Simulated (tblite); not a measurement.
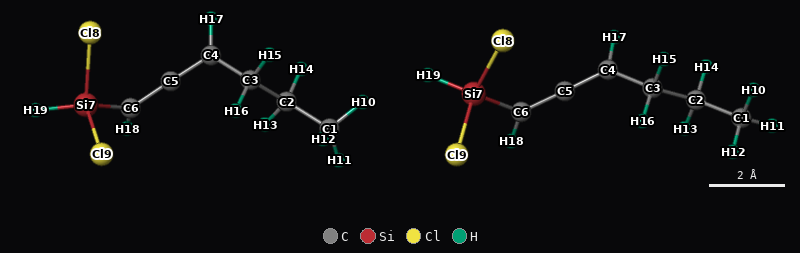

Two geometries of C6H10Cl2Si, drawn at one scale. One is the start of a relaxation, the other its converged end. The picture is a ball-and-stick view, seen at a tilt.

The calculation used GFN2-xTB geometry optimisation, gas phase in tblite 0.8.0. 

Question: Which geometry has the lower energy?

Answer: The right one is the relaxed one. Over 149 geometry steps the energy falls by 61.0 kJ/mol. The atom that moves furthest after the best rigid fit is H11 (1.29 Å). Largest moves by element: H 1.29 Å, Cl 1.24 Å, Si 0.47 Å, C 0.45 Å. Some distances before and after: Si7–Cl8 2.102 → 2.018 Å, Si7–Cl9 2.079 → 2.025 Å, C1–H10 1.137 → 1.088 Å, C3–C4 1.460 → 1.503 Å. Bond angles that change, for instance: C3–C4–H17 127.6° → 116.0°, Si7–C6–H18 127.0° → 117.3°, C5–C6–Si7 114.8° → 123.7°. Among other motions, groups turn about C1–C2 by about 40°, C6–Si7 by about 35°, C3–C4 by about 25°. Cost: 1.7 s on 1 thread of Arm Neoverse V1, with other jobs on the host.
